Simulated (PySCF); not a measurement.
# C$_{4}$H$_{9}$O$_{2}$PSi (SMILES CC(=O)/C=C/O[SiH2]P): what the fields show

```xyz
17

C    -3.3608    0.1013    0.2053
C    -2.2717    0.0955   -0.8406
O    -2.5052    0.0320   -2.0276
C    -0.9110    0.1728   -0.2954
C     0.1495    0.1646   -1.1070
O     1.4241    0.2209   -0.7487
Si    2.1455    0.3429    0.7169
P     4.2673    0.1869    0.0658
H    -4.3348    0.0234   -0.2694
H    -3.3080    1.0233    0.7808
H    -3.2181   -0.7343    0.8874
H    -0.7873    0.2317    0.7748
H     0.0057    0.1044   -2.1816
H     1.7179    1.5835    1.3744
H     1.7801   -0.7833    1.5802
H     4.4183    1.5244   -0.2619
H     4.7814    0.3716    1.3367
```

Geometry: GFN2-xTB.

Level of theory: PySCF 2.14.0, PBE0/pcSseg-1, SCF density, gas phase, non-relativistic.

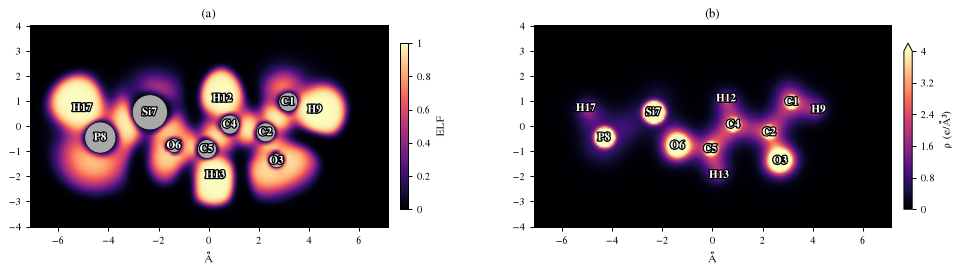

Figure 1. (a) electron localisation function; (b) total electron density on the plane of atoms O6, C5 and H13. Grey discs cover the atomic cores in the ELF map.

What do the fields say about this system?

The plane passes through C, O, Si, P and H nuclei.
C–O (1.21 Å): ρ at the midpoint is about 3.3 e/Å³; the ELF peaks at about 0.85 between the atoms (a short, multiple covalent bond).
C–C (1.34 Å): ρ at the midpoint is about 2.3 e/Å³; the ELF peaks at about 0.95 between the atoms; a short, multiple covalent bond.
Si–O (1.64 Å): ρ at the midpoint is about 1.1 e/Å³; the ELF peaks at about 0.85 between the atoms, as expected for a polar covalent bond.
Si–P (2.22 Å): ρ is about 0.79 e/Å³ halfway; the ELF peaks at about 0.95 between the atoms: a covalent bond.
C–H (1.08 Å): the density is about 2 e/Å³ at the midpoint; the ELF climbs to about 1 towards the hydrogen, as it does in any bond to H: a covalent bond by its length.
The ELF also peaks beside O3 and O6, away from the bonds: lone-pair regions.

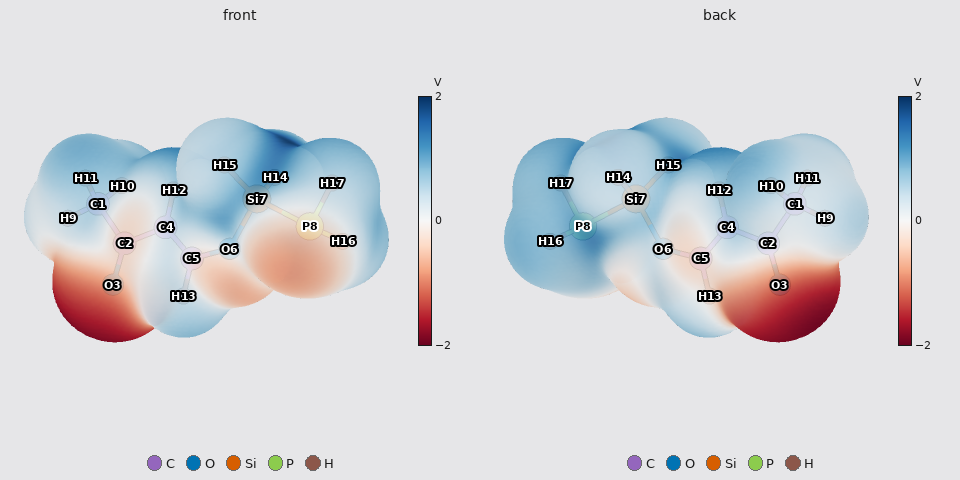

Figure 2. The electrostatic potential painted on the density surface at 0.002 e/bohr³, seen from the front and from behind; the colour scale runs from red (negative) to blue (positive).

Where is the surface potential most negative and most positive?

The most negative region (about −1.9 V, or −44 kcal/mol for a unit charge) lies over O3, the most positive (about +1.8 V, or +42 kcal/mol for a unit charge) over Si7. O3 is a likely acceptor of a hydrogen bond.

Run time: the PBE0/pcSseg-1 NMR shielding run behind this (17 atoms in its input) took 44 s of wall time on one thread of Arm Neoverse V1, with a peak memory of 0.85 GiB. The host was shared, so the time is rough.
